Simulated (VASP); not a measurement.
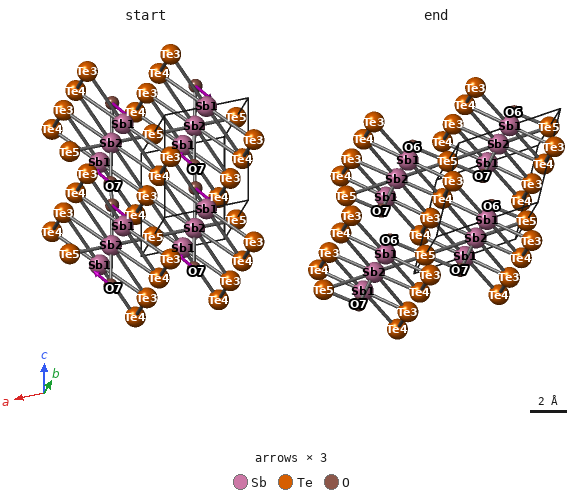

The structure of a crystal of Sb₂Te₃O₂ (a generated structure, set up in P2/m) before (left) and after (right) a relaxation, at one scale. The purple arrows give the displacements (the part carried along by the change of the cell is left out), 3 times their true length.

Style: ball-and-stick. Shown: the cell of the calculation, repeated 2 × 1 × 1 with one cell outlined, from a free direction.

The run lets cell and atoms move.

Computed with Kohn-Sham DFT of a periodic cell, PBE, VASP PAW PBE potentials, recommended in VASP.

Input file:
```
  PREC = Normal
  ENCUT = 520
  EDIFF = 1E-4
  ISMEAR = 0
  SIGMA = 0.15
  LREAL = F
  LASPH = T
  NELM = 60
  ALGO = Fast
  ISIF = 3
  LWAVE = F
  LCHARG = F
  GGA = PE
  IBRION = 2
  NSW = 24
  EDIFFG = -0.08
```

Run as
```bash
cat potpaw_PBE.64/Sb/POTCAR potpaw_PBE.64/Te/POTCAR potpaw_PBE.64/O/POTCAR > POTCAR
mpirun -np 1 vasp_std > vasp.out
```

Q: Describe what moved and what it gained.

A: The relaxation stopped without meeting its thresholds, so the last structure isn't shown to be converged. The largest moves relative to the cell, 0.42 Å, are those of O6 and O7. O6 goes along [−1 0 −1]. By element the largest moves are O 0.42 Å, Te 0.07 Å. Sb stays in place. Cell: a 4.901 → 6.237 Å (+27.2 %), b 6.771 → 6.413 Å (−5.3 %), c 6.016 → 5.743 Å (−4.5 %), β 105.6° → 125.6°. Volume −2.9 %. Among the contacts that change: Te5–O6 2.868 → 2.124 Å, Sb2–Te5 2.451 → 3.118 Å, Sb1–Te3 3.719 → 3.131 Å, Sb2–Te3 3.749 → 3.231 Å. Bonds break: O6–O7 (1.31 → 1.79 Å). Bond angles that change, for instance: Te5–Sb2–O7 106.8° → 137.2°. The space group stays P2/m (No. 10). After 23 geometry steps the energy has fallen by 717 meV per atom. Largest force component: 2 eV/Å at the start, 1.4 eV/Å at the end. Pressure: 6.91 GPa at the start and 2.79 GPa at the end.

Limits of the set-up: layers or molecules are held without a dispersion correction, so their spacing is unreliable.

The PBE cell relaxation behind this (7 atoms in its input) lasted 3.5 min of wall time on one MPI rank of Intel Xeon 6975P-C (Granite Rapids). The host was shared with other jobs, which can slow a run.
